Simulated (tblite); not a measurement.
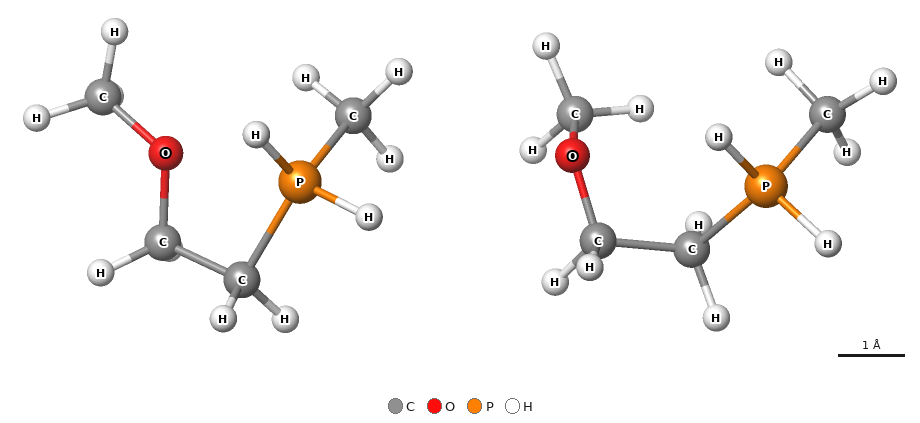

Two geometries of C$_{4}$H$_{12}$OP (charge +1), drawn at one scale. One is the start of a relaxation, the other its converged end. A ball-and-stick model, seen at a tilt.

These are results of tblite, GFN2-xTB geometry optimisation, gas phase, not measurements. 

**Which geometry has the lower energy?**

The left one is the relaxed one. The atom that moves furthest after the best rigid fit is an H atom (1.82 Å). Largest moves by element: H 1.82 Å, O 0.87 Å, C 0.82 Å, P 0.12 Å. Near-neighbour distances that change, for instance: O–P 3.059 → 2.286 Å, C–O 1.359 → 1.418 Å, H–P 1.437 → 1.386 Å, C–H 1.136 → 1.088 Å. Among the angles between lasting bonds that change: C–P–C 106.4° → 117.3°, O–C–C 110.7° → 101.1°, H–P–H 111.0° → 102.1°. Groups turn about C–O by about 115°, C–C by about 75°, C–P by about 65°. Over 161 geometry steps the energy falls by 0.858 eV. Cost: 0.8 s on 1 thread of AMD EPYC 9R14 (shared host).
